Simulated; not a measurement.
# 88B₂O₃–12MgO (mol %) glass before and after relaxation

An 88B₂O₃–12MgO (mol %) glass at 2.10 g/cm³. 116 atoms were held at 3000 K as a melt, then quenched to 300 K at 50 K/ps, with Guillot and Sator's pair potential (2007) with the boron terms of Wang and co-workers (2018). After that the atoms were relaxed with PBE in the fixed cell. The plots compare the cell that the potential left with the relaxed one, as smoothed shares.

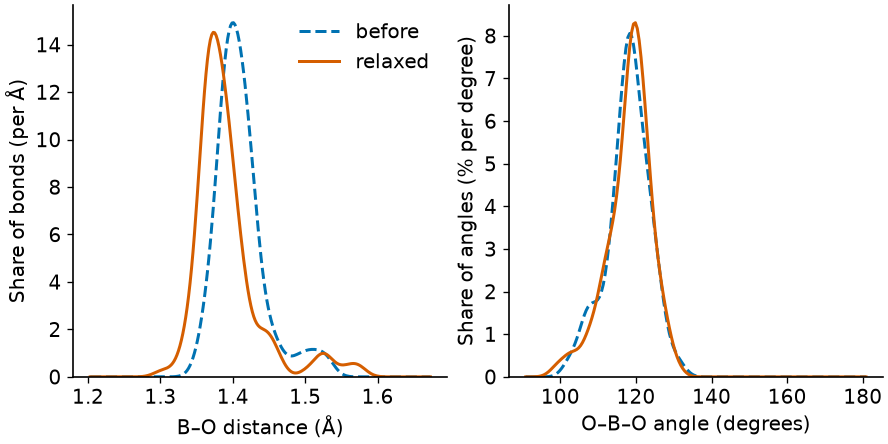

The mean B–O bond goes from 1.411 to 1.392 Å, and its spread from 0.034 to 0.046 Å. The O–B–O angles average 118.0° before and 118.2° after, with standard deviations of 5.6° and 5.8°. The relaxation frees 113 meV per atom; the start was a snapshot at 300 K, so about 39 meV of it is heat, and part of the first spread is thermal motion. No B atom changes its number of O neighbours.

Values given without a source come from calculations.

Run times and hardware (PBE, Mg3B44O69, 116 atoms, k-mesh 1×1×1, cutoff 420 eV), all on 4 threads of Intel Xeon Platinum 8375C at 2.90GHz (Ice Lake), shared host:

| run | wall time |
| --- | --- |
| SCF | 9.3 s |
| relaxation of atoms | 2.1 min |
